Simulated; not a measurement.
**Pt/1 ML Fe on Pt(001), 2 substrate layers: parallel and opposed starts**

A self-consistent run ends on one state, which hangs on the start. Several orders of Pt/1 ML Fe on Pt(001), 2 substrate layers are therefore started and their energies compared.

Calculated with an electronic-structure code; PBEsol; plane-wave spin-polarised DFT, collinear, PAW, self-consistent single point; PAW set soft_1.

## Step 1: Set-up

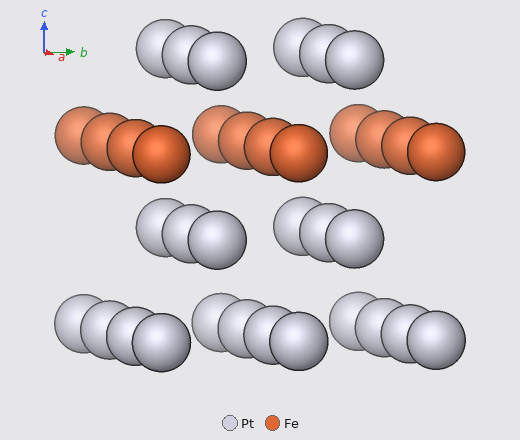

The cell as given, from the side, with the c axis up (platinum light grey, iron orange). 3×2×1 cells are drawn. Some periodic images of atoms are drawn too.

The cell holds 4 atoms: 3 Pt and 1 Fe. Cell: a = 2.773 Å, b = 2.773 Å, c = 19.516 Å, α = 90.0°, β = 90.0°, γ = 90.0°. pseudomorphic film on the measured substrate lattice, hard-sphere layer spacings, unrelaxed, 14 A of vacuum. Vacuum lies along c.

## Step 2: Order 1, typed as ferro +

The first start has every moment pointing the same way.

Contents of input.yaml:

```yaml
crystal:
  lattice:
    - [2.773131, 0.0, 0.0]
    - [0.0, 2.773131, 0.0]
    - [0.0, 0.0, 19.515717]
  atoms:
    - { symbol: Pt, position: [0.0, 0.0, 0.358685] }
    - { symbol: Pt, position: [0.5, 0.5, 0.459163] }
    - { symbol: Fe, position: [0.0, 0.0, 0.550239], spin: 2.8 }
    - { symbol: Pt, position: [0.5, 0.5, 0.641315] }
magnetization:
  spin_polarized: true
kpoints:
  mp_grid: { grid: [12, 12, 1] }
hamiltonian:
  xc: pbesol
  pseudopotentials: { kind: paw, paw: { folder: soft_1 }, xc_functional: pbe }
scf:
  occupations: { method: fermi_dirac, width: 0.15 }
  lower_state_search: "off"
checkpoint:
  write: ground.run
  compress: false
  write_wavefunctions: false
  write_every: 100000
output:
  write_density: true
  write_potential: true
  elf: true
  volumetric_format: npy
```

Run with:

```sh
$ dft run input.yaml --threads 4 --pin off --max-ram 8192MiB --backend cpu --events-out ev --progress --plain --runs-dir out
```

Numbers of over 12 decimals in the logs are rounded to 6 here.

Log:

```text
band count auto-derived: 45 (N_el = 70.0; filled up to band 35; 44 by the electrons, moments and atoms)
Engine: dft, aarch64-unknown-linux-gnu
Pseudopotentials: kind: paw
Pseudopotential: Pt, paw, valence charge 18, recommended cutoff 420 eV (normal), soft_1/Pt.paw
Pseudopotential: Fe, paw, valence charge 16, recommended cutoff 420 eV (normal), soft_1/Fe.paw
Functional definition: PBEsol
  exchange = pbesol_x
  correlation = pbesol_c
Crystal: 4 atoms, lattice volume = 150.081 Å³
Basis set: ecut = 420 eV, 2973 PW (Γ)
Bands: 45, of which v1, the nominal top of the filled ones, is band 35 counted from 1 (34 counted from 0)
Symmetry: 8 space group operations
Space group: P4mm (ITA 99), of the structure as read, at distance tolerance 5.3e-5 Å
Magnetic group: BNS 99.163 (UNI 823), of the structure as read, at distance tolerance 5.3e-5 Å
k-points: 28 of 144
Non-local potential: Pt, projectors of the file, l = 0: 3, l = 1: 2, l = 2: 2, l = 3: 1
Non-local potential: Fe, projectors of the file, l = 0: 3, l = 1: 2, l = 2: 3, l = 3: 1
PAW form: soft (Blöchl's): semilocal exchange-correlation on the pseudo side does not see the compensation charge
PAW frozen core: Pt, regenerated for the run's functional, and the local potential with it (the file was generated under x = pbe(κ = 0.804, μ = 0.219515), c = pbe(β = 0.066725))
PAW frozen core: Fe, regenerated for the run's functional, and the local potential with it (the file was generated under x = pbe(κ = 0.804, μ = 0.219515), c = pbe(β = 0.066725))
PAW one-centre angular grid: Pt, 590 points (default); XC on 64 Gauss nodes
PAW one-centre angular grid: Fe, 590 points (default); XC on 64 Gauss nodes
Initial density: superposition of atomic densities (neutral atoms: chi_scale 0, normalization atom)
Starting moments: Σ|m| = 2.8 μB on 1 of 4 sites
Initial wavefunctions: pseudopotential atomic-orbital guess
Functional: x = pbesol(κ = 0.804, μ = 0.123457), c = pbesol(β = 0.046)
SCF iter   1: F=—  HF=-41608.896275 eV  |F-HF|=—  |Δ(HF+E_count)|=         —  Δρ=1.45e-1 (↑5.12e-2 ↓1.45e-1)  dr2=1.68e2  dr2_m=4.64e0  M=1.125 μB ∫|m|=1.249 μB  β_m=0.30  ethr=3.10e-3  ⟨swp⟩=9.6  Hψ=11867  notcnv=0  defer=7
preconditioner: auto → LDOS  [metal: Δε(μ)=0.018 eV  Ē_g=7.659 eV  σ=0.150 eV  W_gap=0.03  n_scr=34 (ndim 8)  ℏωp=18.7 eV  f_vac=0.546  D(μ)=6.46/eV (n_scr^D=60)]
spin=Collinear: LDOS preconditioning applied to the charge; magnetization (m = ρ↑ − ρ↓) channel mixes plain (no charge-response kernel on spin).
SCF iter   2: F=—  HF=-41605.693503 eV  |F-HF|=—  |Δ(HF+E_count)|=    3.20e0  Δρ=1.01e-1 (↑4.90e-2 ↓1.01e-1)  dr2=8.67e1  dr2_m=1.09e0  M=1.453 μB ∫|m|=1.602 μB  β_m=0.30  ethr=3.10e-3  ⟨swp⟩=2.5  Hψ=4522  notcnv=0  defer=66
SCF iter   3: F=—  HF=-41603.496735 eV  |F-HF|=—  |Δ(HF+E_count)|=    2.20e0  Δρ=3.12e-2 (↑2.17e-2 ↓3.12e-2)  dr2=2.21e0  dr2_m=8.16e-1  M=2.798 μB ∫|m|=2.885 μB  β_m=1.00  ethr=3.10e-3  ⟨swp⟩=2.7  Hψ=4437  notcnv=0  defer=68
SCF iter   4: F=—  HF=-41603.392701 eV  |F-HF|=—  |Δ(HF+E_count)|=   1.04e-1  Δρ=8.79e-3 (↑8.79e-3 ↓7.09e-3)  dr2=1.08e-1  dr2_m=5.83e-2  M=3.061 μB ∫|m|=3.220 μB  β_m=1.00  ethr=3.10e-3  ⟨swp⟩=2.0  Hψ=3183  notcnv=0  defer=69
SCF iter   5: F=—  HF=-41603.467894 eV  |F-HF|=—  |Δ(HF+E_count)|=   7.52e-2  Δρ=5.60e-3 (↑5.60e-3 ↓4.15e-3)  dr2=3.45e-2  dr2_m=2.44e-2  M=3.214 μB ∫|m|=3.393 μB  β_m=0.30  ethr=1.54e-4  ⟨swp⟩=2.0  Hψ=3710  notcnv=0  defer=69
Mixer restart at iter 5: flushing history
spin-set hold released at iteration 5 (site moments contracting): the magnetisation degrees of freedom join the quasi-Newton model from the next iteration; the mixer history was flushed
SCF iter   6: F=—  HF=-41603.567944 eV  |F-HF|=—  |Δ(HF+E_count)|=   1.00e-1  Δρ=6.33e-3 (↑5.88e-3 ↓6.33e-3)  dr2=2.99e-2  dr2_m=4.71e-2  M=3.316 μB ∫|m|=3.494 μB  β_m=0.65  ethr=4.93e-5  ⟨swp⟩=1.7  Hψ=2545  notcnv=0  defer=69
SCF iter   7: F=—  HF=-41603.694331 eV  |F-HF|=—  |Δ(HF+E_count)|=   1.26e-1  Δρ=9.15e-3 (↑4.39e-3 ↓9.15e-3)  dr2=1.38e-1  dr2_m=6.02e-2  M=3.548 μB ∫|m|=3.729 μB  β_m=0.82  ethr=4.27e-5  ⟨swp⟩=2.1  Hψ=4640  notcnv=0  defer=69
SCF iter   8: F=—  HF=-41603.711683 eV  |F-HF|=—  |Δ(HF+E_count)|=   1.74e-2  Δρ=3.29e-3 (↑2.76e-3 ↓3.29e-3)  dr2=2.77e-2  dr2_m=1.14e-2  M=3.622 μB ∫|m|=3.811 μB  β_m=0.74  ethr=4.27e-5  ⟨swp⟩=2.1  Hψ=3940  notcnv=0  defer=69
SCF iter   9: F=—  HF=-41603.713052 eV  |F-HF|=—  |Δ(HF+E_count)|=   1.37e-3  Δρ=1.77e-3 (↑1.19e-3 ↓1.77e-3)  dr2=1.23e-2  dr2_m=2.64e-4  M=3.651 μB ∫|m|=3.842 μB  β_m=0.56  ethr=3.96e-5  ⟨swp⟩=2.1  Hψ=4027  notcnv=0  defer=68
SCF iter  10: F=—  HF=-41603.710496 eV  |F-HF|=—  |Δ(HF+E_count)|=   2.56e-3  Δρ=2.60e-4 (↑2.11e-4 ↓2.60e-4)  dr2=7.01e-5  dr2_m=5.60e-5  M=3.650 μB ∫|m|=3.840 μB  β_m=0.62  ethr=1.75e-5  ⟨swp⟩=2.2  Hψ=3851  notcnv=0  defer=68
SCF iter  11: F=—  HF=-41603.710518 eV  |F-HF|=—  |Δ(HF+E_count)|=   2.23e-5  Δρ=1.42e-4 (↑1.37e-4 ↓1.42e-4)  dr2=5.22e-5  dr2_m=1.17e-5  M=3.653 μB ∫|m|=3.842 μB  β_m=0.72  ethr=1.00e-7  ⟨swp⟩=2.9  Hψ=5107  notcnv=0  defer=68
SCF iter  12: F=—  HF=-41603.710527 eV  |F-HF|=—  |Δ(HF+E_count)|=   8.29e-6  Δρ=4.57e-5 (↑2.26e-5 ↓4.57e-5)  dr2=8.03e-6  dr2_m=8.38e-7  M=3.652 μB ∫|m|=3.842 μB  β_m=0.77  ethr=7.45e-8  ⟨swp⟩=2.0  Hψ=3476  notcnv=0  defer=68
SCF iter  13: F=—  HF=-41603.710527 eV  |F-HF|=—  |Δ(HF+E_count)|=   4.73e-7  Δρ=1.65e-5 (↑7.07e-6 ↓1.65e-5)  dr2=1.75e-6  dr2_m=9.61e-8  M=3.653 μB ∫|m|=3.842 μB  β_m=0.70  ethr=1.15e-8  ⟨swp⟩=2.2  Hψ=3743  notcnv=0  defer=68
SCF iter  14: F=—  HF=-41603.710527 eV  |F-HF|=—  |Δ(HF+E_count)|=   1.22e-7  Δρ=7.01e-6 (↑4.93e-6 ↓7.01e-6)  dr2=1.78e-7  dr2_m=1.58e-8  M=3.653 μB ∫|m|=3.842 μB  β_m=0.72  ethr=2.49e-9  ⟨swp⟩=2.2  Hψ=3613  notcnv=0  defer=68
SCF iter  15: F=-41603.710527 eV  HF=-41603.710527 eV  |F-HF|=1.83e-8  |Δ(HF+E_count)|=  2.47e-10  Δρ=1.75e-6 (↑9.53e-7 ↓1.75e-6)  dr2=2.24e-8  dr2_m=1.62e-9  M=3.653 μB ∫|m|=3.842 μB  ethr=1.43e-10  ⟨swp⟩=11.6  Hψ=7932  notcnv=0
SCF 1 converged in 15 iterations: F = -41603.710527 eV  dr2 = 2.24e-8
  greatest PAW one-centre occupation: 1.001 electrons in one spin orbital (limit 2), on the Fe atom at site 2 (counted from 0), in its partial waves of l = 1
WARN: The output density's exchange-correlation potential varies sharply where the density is thin. Do not read a vacuum level from v_tot or v_xc, or from such a field of the output density. On a cell that repeats whose density bears no net charge and no dipole along the vacuum's axis use v_es (v_loc + v_h of the components); under efield.dipole_correction with no amplitude use v_es + v_field, which holds any externa [...]
SCF converged after 15 iterations
Magnetization: 3.6533 μB (36.8267 up, 33.1733 down)
Absolute magnetization: 3.8457 μB (∫|ρ↑−ρ↓|, with the PAW one-centre terms)
Spin contamination: 0.3008 ħ² per cell (⟨S²⟩ above its minimum at these occupations)
Per-site moments (μB) at R_I (Å): [(-0.00716331, 1.1439165375), (0.263939, 1.091710), (3.022774, 1.091710), (0.335896, 1.091710)]
Free energy (F): -41603.710527 eV
Harris-Foulkes:  -41603.710527 eV  (|F-HF|=1.83e-8)
Internal energy: -41603.380276 eV  (E = F + TS)
E sigma→0 (E₀):  -41603.545401 eV
Entropy (-TS):   -0.330252 eV (-82.563 meV/atom)
Fermi energy:    4.944724 eV
--- Per-component energies (eV) ---
  E_band       = -1791.677425
  E_kinetic    = 2113.905649
  E_local      = -80287.976723  (includes V_loc(G=0)·N_el)
  E_nonlocal   = 915.105265
  E_hartree    = 38850.422788
  E_xc         = -798.298964
  E_vxc        = -948.164259  (∫ρ·V_xc dr)
  E_paw        = -29389.164145  (= ΣΔE_a)
  E_vpaw       = -1285.364448  (= ΣTr[D̂ρ^β])
  E_aug_tail   = 0.002337  (compensation charges beyond the density's cutoff)
  E_ewald      = 26991.583223
  E_core_change = 1.040296  (= ΣΔE_core)
  E_smearing   = -0.330252  (= −TS)
  E_closure    = 0.000000  (closes the sum)
  Σ components = -41603.710527   (vs F -41603.710527, Δ=0.00e0)
--- Band table (eV; the first three rows and the last of 56) ---
  k-point 0 ↑: bands = [... 31 lower, 3.1945, 3.9271, 4.0125, 4.0125, 4.7111, 4.8674, 4.8674, 5.0368, ... 6 higher]
  k-point 1 ↑: bands = [... 31 lower, 3.4605, 3.6301, 3.6351, 4.2001, 4.4109, 4.5612, 4.8555, 4.9966, ... 6 higher]
  k-point 2 ↑: bands = [... 31 lower, 3.2026, 3.3084, 3.5637, 4.1930, 4.2203, 4.3450, 4.6929, 4.9866, ... 6 higher]
  k-point 27 ↓: bands = [... 31 lower, 5.5922, 6.1079, 6.1197, 6.2389, 6.5587, 8.0792, 8.0792, 11.0009, ... 6 higher]
```

Elapsed: 16 s, on 4 threads of Arm Neoverse V2, shared host; peak memory 0.69 GiB; 63 s of CPU time.

Site moment by atom:

```csv
atom,site moment (μB)
Pt1,-0.01
Pt2,0.26
Fe3,3.02
Pt4,0.34
```

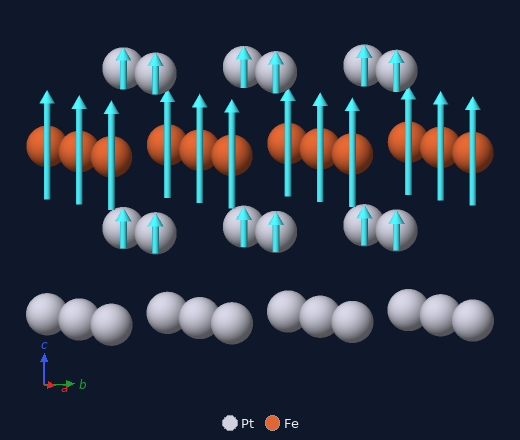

Site moment as arrows, the longest 3.02 μB. Up and down stand for the sign. Arrows give size and sign along the axis of quantisation, drawn up and down the page. Each arrow also spans its atom, so small moments look longer than they are. 2×3×1 cells are drawn. Some periodic images of atoms are drawn too.

The run ends ferromagnetic, with moments up to 3.02 μB.

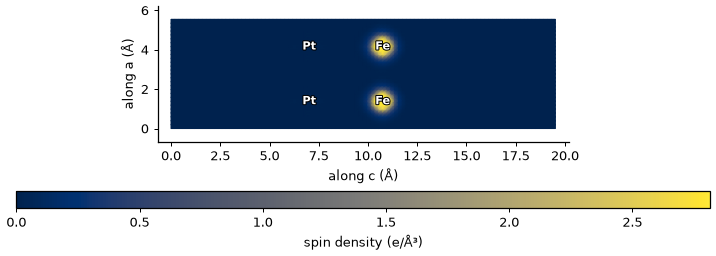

Spin density in the ca plane at fractional y = 0.000, with atoms of Pt and Fe within 0.2 Å of it. The map starts off the cell's origin, so that atoms lie inside it.

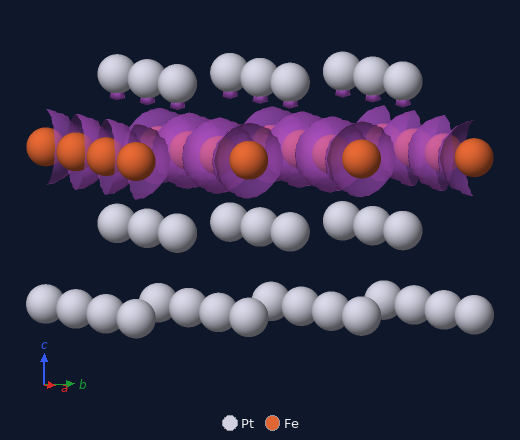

Surface of spin density = 0.18 e/Å³, which holds about 70 % of the integral of its size. 3×3×1 cells are drawn.

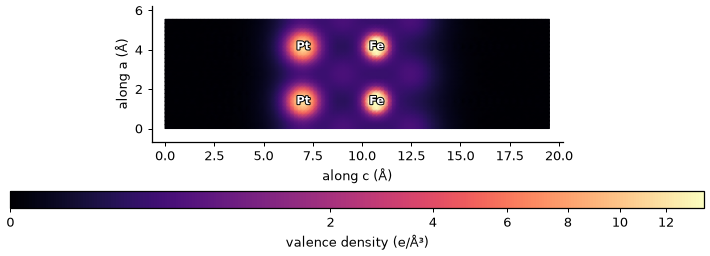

Valence density in the ca plane at fractional y = 0.000, with atoms of Pt and Fe within 0.2 Å of it. It is the smooth field of the valence electrons, not physical close to the nuclei. The map starts off the cell's origin, so that atoms lie inside it. The colour scale is stretched toward low values.

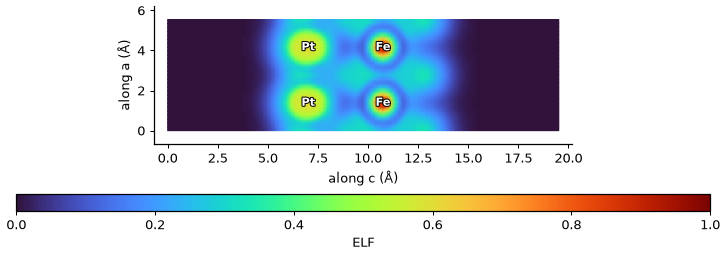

ELF in the ca plane at fractional y = 0.000, with atoms of Pt and Fe within 0.2 Å of it. It is the smooth field of the valence electrons, not physical close to the nuclei. The map starts off the cell's origin, so that atoms lie inside it.

(Part 1 of 2 ends here.)

[Logs and program files are shortened in this print: banners, set-up blocks, solver, clock and traceback lines can be left out without a mark of their own.]

[Logs are printed without paths, hosts, clocks, repeated set-up lines and the standing remarks that a program may print on its own settings, such as how far it seeks lower states.]

[Hosts, paths, dates, database ids (printed as entryN), source tags and the programs' standing remarks are cut or masked in the printed files.]

[Where a cell is said to come from a database of computed structures, the database is the Materials Project.]
